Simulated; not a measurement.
Geometry relaxation, with input and output: Rh

Rh (1 atom in the cell), computed with DFT, LDA, PAW with the program's default frozen-core files, scalar-relativistic, no spin polarisation.

The structure was built on a prototype by a generator; it need not be a known phase. It belongs to a series of runs on one base structure; here: bulk cell relaxed.

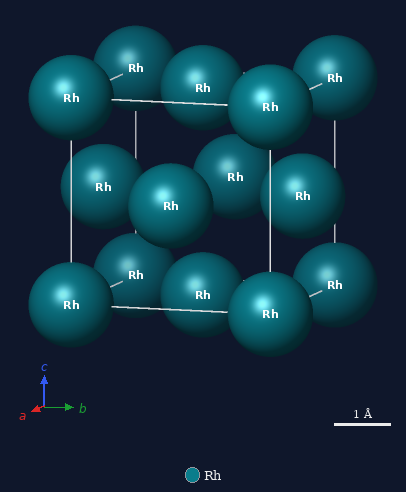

Fig. 1: The structure as given in the input (spheres-only view of the cell 4 times as large as that of the calculation, set on its symmetry axes, seen slightly off an axis). An atom can appear more than once, as a periodic image.

## Input file
```yaml
crystal:
  lattice:
    - [0.0, 1.9014762304, 1.9014762304]
    - [1.9014762304, 0.0, 1.9014762304]
    - [1.9014762304, 1.9014762304, 0.0]
  atoms:
    - { symbol: Rh, position: [0.0, 0.0, 0.0] }
kpoints:
  mp_grid: { grid: [20, 20, 20] }
scf:
  occupations: { method: fermi_dirac, width: 0.08 }
hamiltonian:
  xc: lda
  pseudopotentials: { kind: paw }
output:
  forces: true
  stress: true
relax:
  f_tol: 0.005
  max_steps: 40
  cell: {}
```

Hardware: 2 threads of Intel Xeon (Granite Rapids), 64 GiB of memory available, shared host.

Run as:
```bash
dft run input.yaml --threads 2 --pin off --max-ram 4096MiB --backend cpu --events-out ev --progress --plain --runs-dir out
```

## Log
```
Engine: dft, x86_64-unknown-linux-gnu
Pseudopotentials: kind: paw
Pseudopotential: Rh, paw, valence charge 17, recommended cutoff 420 eV (normal), Rh.paw
Functional definition: SPW92
  exchange = slater_x
  correlation = pw_c
Crystal: 1 atoms, lattice volume = 13.750 Å³
Basis set: ecut = 420 eV, 283 PW (Γ)
Bands: 13, of which v1, the nominal top of the filled ones, is band 9 counted from 1 (8 counted from 0)
Symmetry: 48 space group operations
Space group: Fm-3m (ITA 225), of the structure as read, at distance tolerance 2.4e-5 Å
k-points: 256 of 8000
Non-local potential: Rh, projectors of the file, l = 0: 3, l = 1: 2, l = 2: 2, l = 3: 1
PAW form: soft (Blöchl's): semilocal exchange-correlation on the pseudo side does not see the compensation charge
PAW frozen core: Rh, regenerated for the run's functional, and the local potential with it (the file was generated under x = pbe(κ = 0.804, μ = 0.2195149727645171), c = pbe(β = 0.06672455060314922))
PAW one-centre angular grid: Rh, 590 points (default); XC on 64 Gauss nodes
Initial density: superposition of atomic densities (neutral atoms: chi_scale 0, normalization atom), corrected by the library's trained network
Initial wavefunctions: pseudopotential atomic-orbital guess
Functional: x = slater, c = lda
SCF iter   1: F=—  HF=-6278.646034 eV  |F-HF|=—  |Δ(HF+E_count)|=         —  Δρ=1.07e-2  dr2=9.20e-3  ethr=1.77e-3  ⟨swp⟩=4.8  Hψ=18203  notcnv=0
preconditioner: auto → none  [metal: Δε(μ)=0.001 eV  Ē_g=13.950 eV  σ=0.080 eV  W_gap=0.00  n_scr=0 (ndim 8)  ℏωp=30.0 eV  f_vac=0.000  D(μ)=1.25/eV (n_scr^D=14)]
SCF iter   2: F=—  HF=-6278.643763 eV  |F-HF|=—  |Δ(HF+E_count)|=   2.27e-3  Δρ=4.91e-3  dr2=1.33e-3  ethr=5.41e-5  ⟨swp⟩=2.5  Hψ=7232  notcnv=0
SCF iter   3: F=—  HF=-6278.643432 eV  |F-HF|=—  |Δ(HF+E_count)|=   3.31e-4  Δρ=2.44e-3  dr2=1.43e-4  ethr=7.79e-6  ⟨swp⟩=2.6  Hψ=5138  notcnv=0
SCF iter   4: F=—  HF=-6278.643406 eV  |F-HF|=—  |Δ(HF+E_count)|=   2.62e-5  Δρ=1.14e-4  dr2=4.37e-7  ethr=8.43e-7  ⟨swp⟩=2.0  Hψ=3584  notcnv=0
SCF iter   5: F=—  HF=-6278.643408 eV  |F-HF|=—  |Δ(HF+E_count)|=   2.07e-6  Δρ=4.31e-5  dr2=5.30e-8  ethr=2.57e-9  ⟨swp⟩=2.4  Hψ=5465  notcnv=0
SCF iter   6: F=-6278.643408 eV  HF=-6278.643408 eV  |F-HF|=4.26e-10  |Δ(HF+E_count)|=   1.56e-8  Δρ=5.71e-6  dr2=7.82e-10  ethr=3.12e-10  ⟨swp⟩=2.0  Hψ=10426  notcnv=0
SCF 1 converged in 6 iterations: F = -6278.643408 eV  dr2 = 7.82e-10
  greatest PAW one-centre occupation: 1.000 electrons in one spin orbital (limit 2), on the Rh atom at site 0 (counted from 0), in its partial waves of l = 0
relax step   1: F+E_penalty+E_count = -6278.64340834 eV  Δ(F+E_penalty+E_count) = +0.000e0 eV  max|allowed force component| = 0.000e0 eV/Å  Δτ_max = 0.0000 Å  P = -11.038 GPa  Ω = 13.750 Å³  (6 SCF iters, dr2 threshold 1.00e-7 eV, accepted)
Crystal: 1 atoms, lattice volume = 12.779 Å³
Basis set: ecut = 420 eV, 259 PW (Γ)
Initial density: handed on by an earlier stage of this run
Initial wavefunctions: those handed on with the density
iter 1 solved again at ethr=2.78e-5 eV; its pass at ethr=3.10e-3 eV (dr2=4.72e-3 eV) is discarded
SCF iter   1: F=—  HF=-6278.647451 eV  |F-HF|=—  |Δ(HF+E_count)|=         —  Δρ=6.95e-3  dr2=4.75e-3  ethr=2.78e-5  ⟨swp⟩=1.0  Hψ=23554  notcnv=0
preconditioner: auto → none  [metal: Δε(μ)=0.004 eV  Ē_g=14.779 eV  σ=0.080 eV  W_gap=0.01  n_scr=0 (ndim 8)  ℏωp=31.2 eV  f_vac=0.000  D(μ)=1.09/eV (n_scr^D=14)]
SCF iter   2: F=—  HF=-6278.646275 eV  |F-HF|=—  |Δ(HF+E_count)|=   1.18e-3  Δρ=3.30e-3  dr2=5.16e-4  ethr=2.78e-5  ⟨swp⟩=2.1  Hψ=4530  notcnv=0
SCF iter   3: F=—  HF=-6278.646174 eV  |F-HF|=—  |Δ(HF+E_count)|=   1.01e-4  Δρ=1.39e-3  dr2=7.43e-5  ethr=3.04e-6  ⟨swp⟩=2.8  Hψ=5196  notcnv=0
SCF iter   4: F=—  HF=-6278.646174 eV  |F-HF|=—  |Δ(HF+E_count)|=   1.53e-7  Δρ=1.79e-4  dr2=1.01e-6  ethr=4.37e-7  ⟨swp⟩=1.0  Hψ=3328  notcnv=0
SCF iter   5: F=-6278.646174 eV  HF=-6278.646174 eV  |F-HF|=1.18e-9  |Δ(HF+E_count)|=   6.37e-7  Δρ=1.33e-5  dr2=3.26e-9  ethr=5.88e-10  ⟨swp⟩=4.3  Hψ=11176  notcnv=0
SCF 2 converged in 5 iterations: F = -6278.646174 eV  dr2 = 3.26e-9
relax step   2: F+E_penalty+E_count = -6278.64617449 eV  Δ(F+E_penalty+E_count) = -2.766e-3 eV  max|allowed force component| = 0.000e0 eV/Å  Δτ_max = 0.0000 Å  P = +12.033 GPa  Ω = 12.779 Å³  energy of the carried Pulay correction = +6.094e-4 eV  (5 SCF iters, dr2 threshold 1.00e-7 eV, accepted)
Crystal: 1 atoms, lattice volume = 13.268 Å³
iter 1 solved again at ethr=5.72e-6 eV; its pass at ethr=3.10e-3 eV (dr2=9.73e-4 eV) is discarded
SCF iter   1: F=—  HF=-6278.662489 eV  |F-HF|=—  |Δ(HF+E_count)|=         —  Δρ=3.44e-3  dr2=1.21e-3  ethr=5.72e-6  ⟨swp⟩=1.1  Hψ=22560  notcnv=0
preconditioner: auto → none  [metal: Δε(μ)=0.013 eV  Ē_g=14.382 eV  σ=0.080 eV  W_gap=0.04  n_scr=0 (ndim 8)  ℏωp=30.6 eV  f_vac=0.000  D(μ)=1.17/eV (n_scr^D=14)]
SCF iter   2: F=—  HF=-6278.662207 eV  |F-HF|=—  |Δ(HF+E_count)|=   2.82e-4  Δρ=1.71e-3  dr2=1.49e-4  ethr=5.72e-6  ⟨swp⟩=2.0  Hψ=4462  notcnv=0
SCF iter   3: F=—  HF=-6278.662177 eV  |F-HF|=—  |Δ(HF+E_count)|=   3.01e-5  Δρ=7.16e-4  dr2=2.13e-5  ethr=8.74e-7  ⟨swp⟩=2.8  Hψ=5200  notcnv=0
SCF iter   4: F=—  HF=-6278.662178 eV  |F-HF|=—  |Δ(HF+E_count)|=   1.29e-6  Δρ=1.07e-4  dr2=3.93e-7  ethr=1.25e-7  ⟨swp⟩=1.0  Hψ=3328  notcnv=0
SCF iter   5: F=-6278.662178 eV  HF=-6278.662178 eV  |F-HF|=8.02e-10  |Δ(HF+E_count)|=   2.01e-7  Δρ=8.06e-6  dr2=1.43e-9  ethr=5.88e-10  ⟨swp⟩=4.0  Hψ=10006  notcnv=0
SCF 3 converged in 5 iterations: F = -6278.662178 eV  dr2 = 1.43e-9
relax step   3: F+E_penalty+E_count = -6278.66217825 eV  Δ(F+E_penalty+E_count) = -1.600e-2 eV  max|allowed force component| = 0.000e0 eV/Å  Δτ_max = 0.0000 Å  P = -0.856 GPa  Ω = 13.268 Å³  energy of the carried Pulay correction = +2.972e-4 eV  (5 SCF iters, dr2 threshold 1.00e-7 eV, accepted)
Crystal: 1 atoms, lattice volume = 13.234 Å³
iter 1 solved again at ethr=3.35e-8 eV; its pass at ethr=3.10e-3 eV (dr2=5.69e-6 eV) is discarded
SCF iter   1: F=—  HF=-6278.662297 eV  |F-HF|=—  |Δ(HF+E_count)|=         —  Δρ=2.40e-4  dr2=6.12e-6  ethr=3.35e-8  ⟨swp⟩=2.0  Hψ=21628  notcnv=0
preconditioner: auto → none  [metal: Δε(μ)=0.013 eV  Ē_g=14.402 eV  σ=0.080 eV  W_gap=0.04  n_scr=0 (ndim 8)  ℏωp=30.6 eV  f_vac=0.000  D(μ)=1.16/eV (n_scr^D=14)]
SCF iter   2: F=—  HF=-6278.662296 eV  |F-HF|=—  |Δ(HF+E_count)|=   1.51e-6  Δρ=1.18e-4  dr2=7.33e-7  ethr=3.35e-8  ⟨swp⟩=2.0  Hψ=4475  notcnv=0
SCF iter   3: F=-6278.662296 eV  HF=-6278.662296 eV  |F-HF|=7.57e-9  |Δ(HF+E_count)|=   1.66e-7  Δρ=4.84e-5  dr2=9.75e-8  ethr=5.88e-10  ⟨swp⟩=4.0  Hψ=11061  notcnv=0
SCF 4 converged in 3 iterations: F = -6278.662296 eV  dr2 = 9.75e-8
relax step   4: F+E_penalty+E_count = -6278.66229554 eV  Δ(F+E_penalty+E_count) = -1.173e-4 eV  max|allowed force component| = 0.000e0 eV/Å  Δτ_max = 0.0000 Å  P = -0.058 GPa  Ω = 13.234 Å³  energy of the carried Pulay correction = +3.183e-4 eV  (3 SCF iters, dr2 threshold 1.00e-7 eV, accepted)
Crystal: 1 atoms, lattice volume = 13.232 Å³
iter 1 solved again at ethr=1.16e-9 eV; its pass at ethr=3.10e-3 eV (dr2=1.97e-7 eV) is discarded
SCF iter   1: F=—  HF=-6278.662298 eV  |F-HF|=—  |Δ(HF+E_count)|=         —  Δρ=6.15e-5  dr2=2.02e-7  ethr=1.16e-9  ⟨swp⟩=2.5  Hψ=21476  notcnv=0
preconditioner: auto → none  [metal: Δε(μ)=0.013 eV  Ē_g=14.405 eV  σ=0.080 eV  W_gap=0.04  n_scr=0 (ndim 8)  ℏωp=30.6 eV  f_vac=0.000  D(μ)=1.16/eV (n_scr^D=14)]
SCF iter   2: F=—  HF=-6278.662298 eV  |F-HF|=—  |Δ(HF+E_count)|=   1.98e-8  Δρ=3.12e-5  dr2=3.68e-8  ethr=1.16e-9  ⟨swp⟩=1.5  Hψ=3890  notcnv=0
SCF iter   3: F=—  HF=-6278.662298 eV  |F-HF|=—  |Δ(HF+E_count)|=   3.53e-9  Δρ=1.00e-5  dr2=1.11e-8  ethr=5.02e-11  ⟨swp⟩=4.0  Hψ=11041  notcnv=0
SCF iter   4: F=-6278.662298 eV  HF=-6278.662298 eV  |F-HF|=2.36e-11  |Δ(HF+E_count)|=   2.65e-9  Δρ=1.02e-6  dr2=2.78e-11  ethr=5.02e-11  ⟨swp⟩=4.0  Hψ=9896  notcnv=0
SCF 5 converged in 4 iterations: F = -6278.662298 eV  dr2 = 2.78e-11
relax step   5: F+E_penalty+E_count = -6278.66229754 eV  Δ(F+E_penalty+E_count) = -2.001e-6 eV  max|allowed force component| = 0.000e0 eV/Å  Δτ_max = 0.0000 Å  P = -0.000 GPa  Ω = 13.232 Å³  energy of the carried Pulay correction = +3.199e-4 eV  (4 SCF iters, dr2 threshold 8.53e-9 eV, accepted)
Initial wavefunctions: pseudopotential atomic-orbital guess (no wavefunctions were taken with the density)
iter 1 solved again at ethr=1.41e-8 eV; its pass at ethr=3.10e-3 eV (dr2=2.40e-6 eV) is discarded
SCF iter   1: F=—  HF=-6278.662013 eV  |F-HF|=—  |Δ(HF+E_count)|=         —  Δρ=7.67e-5  dr2=6.43e-8  ethr=1.41e-8  ⟨swp⟩=3.0  Hψ=27618  notcnv=0
SCF iter   2: F=—  HF=-6278.662013 eV  |F-HF|=—  |Δ(HF+E_count)|=   8.45e-7  Δρ=3.69e-5  dr2=1.47e-8  ethr=3.78e-10  ⟨swp⟩=1.3  Hψ=3421  notcnv=0
SCF iter   3: F=—  HF=-6278.662013 eV  |F-HF|=—  |Δ(HF+E_count)|=   6.65e-9  Δρ=1.96e-6  dr2=3.88e-10  ethr=8.62e-11  ⟨swp⟩=2.0  Hψ=3584  notcnv=0
SCF iter   4: F=—  HF=-6278.662013 eV  |F-HF|=—  |Δ(HF+E_count)|=  1.00e-10  Δρ=1.19e-6  dr2=1.08e-10  ethr=2.28e-12  ⟨swp⟩=2.1  Hψ=5139  notcnv=0
SCF iter   5: F=—  HF=-6278.662013 eV  |F-HF|=—  |Δ(HF+E_count)|=  2.00e-11  Δρ=5.39e-7  dr2=2.29e-11  ethr=1.00e-12  ⟨swp⟩=1.0  Hψ=3328  notcnv=0
SCF iter   6: F=-6278.662013 eV  HF=-6278.662013 eV  |F-HF|=1.82e-12  |Δ(HF+E_count)|=  4.55e-12  Δρ=1.14e-7  dr2=1.08e-12  ethr=1.00e-12  ⟨swp⟩=5.0  Hψ=12078  notcnv=0
SCF 6 converged in 6 iterations: F = -6278.662013 eV  dr2 = 1.08e-12
relax step   6: F+E_penalty+E_count = -6278.66201255 eV  Δ(F+E_penalty+E_count) = +2.850e-4 eV  max|allowed force component| = 0.000e0 eV/Å  Δτ_max = 0.0000 Å  P = -0.016 GPa  Ω = 13.232 Å³  stress off target by 1.63e-2 GPa  SCF on the basis re-selected at this cell (its energy is not comparable with the rows above)  (6 SCF iters)
```

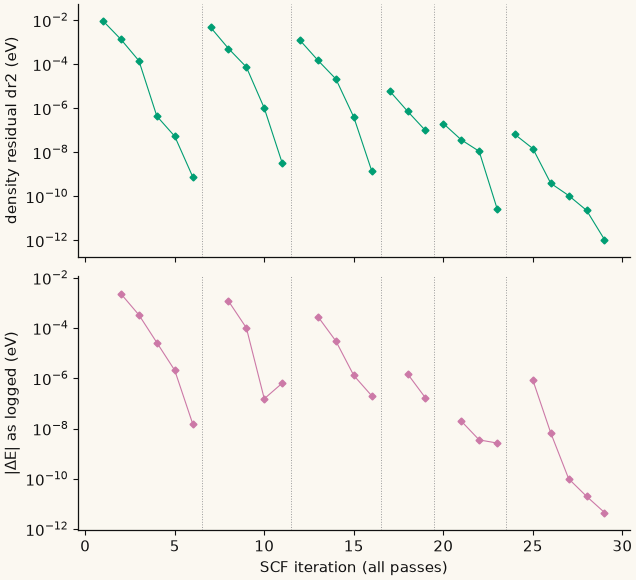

Fig. 2: Convergence of the self-consistent field: density residual dr2 and size of the energy change against the SCF iteration. The dotted lines part the SCF passes of the relaxation: geometry steps, rejected trials and re-solves on a re-selected basis. The 6 passes take 3 to 6 iterations each, 29 in all.

```
basis re-selected at this cell: Δ(F+E_penalty+E_count) = +2.850e-4 eV, ΔP = -0.016 GPa vs the last step (what re-selecting the basis moved, of the pressure what is left beyond the Pulay correction that the steps carried, after the strain that the cell walked since its last selection, with what the two solves' SCF thresholds leave and, on support functions, any second-order correction that the steps lacked; it is no measure of the basis error at this ecutwfc). This SCF's stress stands 1.63e-2 GPa from its target on what of the cell is left free (relax.cell.stress_tol is 5.00e-2 GPa) and its largest allowed force component is 0.00e0 eV/Å (relax.f_tol is 5.00e-3 eV/Å): within both
SCF converged after 6 iterations
Free energy (F): -6278.662013 eV
Harris-Foulkes:  -6278.662013 eV  (|F-HF|=1.82e-12)
Internal energy: -6278.636894 eV  (E = F + TS)
E sigma→0 (E₀):  -6278.649453 eV
Entropy (-TS):   -0.025119 eV (-25.119 meV/atom)
Fermi energy:    23.190626 eV
--- Per-component energies (eV) ---
  E_band       = -73.479595
  E_kinetic    = 574.763113
  E_local      = -1521.053711  (includes V_loc(G=0)·N_el)
  E_nonlocal   = 360.218218
  E_hartree    = 532.789994
  E_xc         = -221.224526
  E_vxc        = -278.958074  (∫ρ·V_xc dr)
  E_paw        = -3463.845374  (= ΣΔE_a)
  E_vpaw       = -274.029806  (= ΣTr[D̂ρ^β])
  E_aug_tail   = 0.000724  (compensation charges beyond the density's cutoff)
  E_ewald      = -2540.907815
  E_core_change = 0.622482  (= ΣΔE_core)
  E_smearing   = -0.025119  (= −TS)
  E_closure    = -0.000000  (closes the sum)
  Σ components = -6278.662013   (vs F -6278.662013, Δ=0.00e0)
--- Forces (eV/Å), atoms counted from 1 ---
  atom   1  Rh    -0.00000000    -0.00000000    -0.00000000
  max |Σ_I F_I| component: 9.04e-32 eV/Å
--- Stress (GPa, compression-positive) ---
       -0.016261      -0.000000      -0.000000
       -0.000000      -0.016261       0.000000
       -0.000000      -0.000000      -0.016261
  P = ⅓ Tr σ = -0.0163 GPa (-0.163 kbar)
--- Relaxed structure (5 steps of the walk, 5 accepted, 1 SCFs on fresh bases) ---
  F+E_penalty+E_count = -6278.66201255 eV   max|allowed force component| = 0.000e0 eV/Å   (the final SCF, on the basis selected at the relaxed cell)
  cell:  # Å, volume = 13.2316 Å³
    - [1.9107645123358363e-35, 1.8772712008087555, 1.8772712008087555]
    - [1.8772712008087555, -2.038148813158238e-34, 1.8772712008087555]
    - [1.8772712008087555, 1.8772712008087555, -3.885221175082888e-34]
  atoms:
    - { symbol: Rh, position: [0.0, 0.0, 0.0] }
```

## Trajectory as extended XYZ (Å, eV, eV/Å), 6 frames, from step=1 to step=6
```
1
Lattice="0.0000 1.9015 1.9015 1.9015 0.0000 1.9015 1.9015 1.9015 0.0000" Properties=species:S:1:pos:R:3:forces:R:3 step=1 energy=-6278.64341 pressure_GPa=-11.04
Rh    0.0000    0.0000    0.0000    0.0000   0.0000   0.0000
1
Lattice="0.0000 1.8556 1.8556 1.8556 0.0000 1.8556 1.8556 1.8556 0.0000" Properties=species:S:1:pos:R:3:forces:R:3 step=2 energy=-6278.64617 pressure_GPa=12.03
Rh    0.0000    0.0000    0.0000    0.0000   0.0000   0.0000
1
Lattice="0.0000 1.8790 1.8790 1.8790 0.0000 1.8790 1.8790 1.8790 0.0000" Properties=species:S:1:pos:R:3:forces:R:3 step=3 energy=-6278.66218 pressure_GPa=-0.86
Rh    0.0000    0.0000    0.0000    0.0000   0.0000   0.0000
1
Lattice="0.0000 1.8774 1.8774 1.8774 0.0000 1.8774 1.8774 1.8774 0.0000" Properties=species:S:1:pos:R:3:forces:R:3 step=4 energy=-6278.66230 pressure_GPa=-0.06
Rh    0.0000    0.0000    0.0000    0.0000   0.0000   0.0000
1
Lattice="0.0000 1.8773 1.8773 1.8773 0.0000 1.8773 1.8773 1.8773 0.0000" Properties=species:S:1:pos:R:3:forces:R:3 step=5 energy=-6278.66230 pressure_GPa=-0.00
Rh    0.0000    0.0000    0.0000    0.0000   0.0000   0.0000
1
Lattice="0.0000 1.8773 1.8773 1.8773 0.0000 1.8773 1.8773 1.8773 0.0000" Properties=species:S:1:pos:R:3:forces:R:3 step=6 energy=-6278.66201 pressure_GPa=-0.02
Rh    0.0000    0.0000    0.0000    0.0000   0.0000   0.0000
```

## Results in brief

- outcome: converged
- space group (tolerance 0.01 Å): Fm-3m (225)
- electrons treated: 17
- free energy: −6278.6620 eV
- Fermi energy: 23.191 eV
- pressure: −0.02 GPa
- final volume: 13.23 Å³
- largest force (length of the vector) at the end: under 0.001 eV/Å
- final cell: a = 2.655 Å, b = 2.655 Å, c = 2.655 Å, α = 60.00°, β = 60.00°, γ = 60.00°
- wall time: 3.3 s (CPU time 6.1 s)
- peak memory: 0.36 GiB
